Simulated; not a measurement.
# Band structure of 1T-CrSeTe bilayer by spin

1T-CrSeTe bilayer; a = 3.530 Å in the plane. A PBE+U calculation by the program (a plane-wave cutoff of 420 eV and 18 × 18 × 1 k-points). The cell of 6 atoms carries a moment of 5.28 μB. Zero is the Fermi level, the same for both spins.

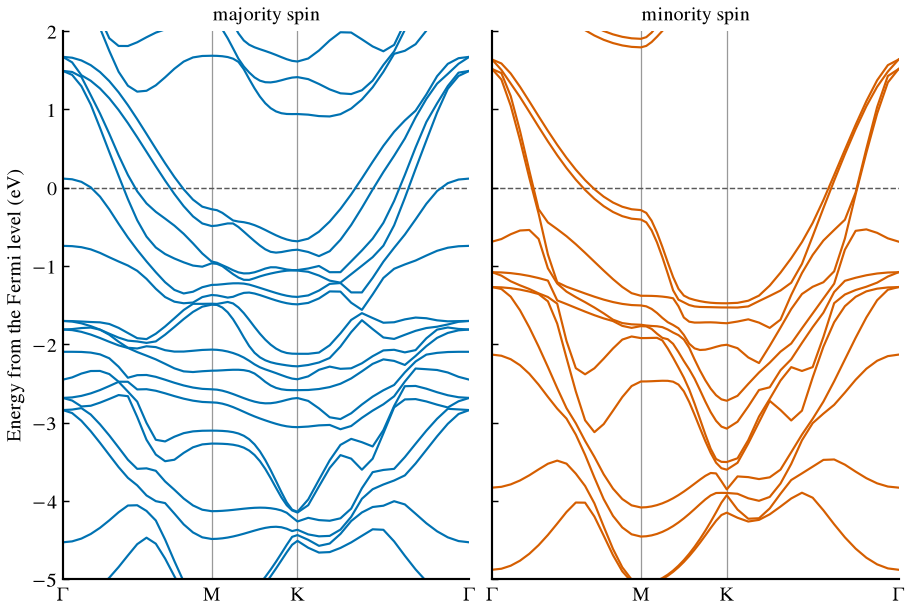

Five majority bands cross the Fermi level. Four minority bands cross the Fermi level. The bands are those of this one magnetic state; whether another order of the moments lies lower isn't tested here. Spin–orbit coupling is left out.

The run (SCF, bands and DOS, PBE+U-D3(BJ), spin-polarised, CrTeSe, 6 atoms, k-mesh 18×18×1, cutoff 420 eV) took 60 s on 4 threads of Intel Xeon Platinum 8559C (Emerald Rapids), shared host.
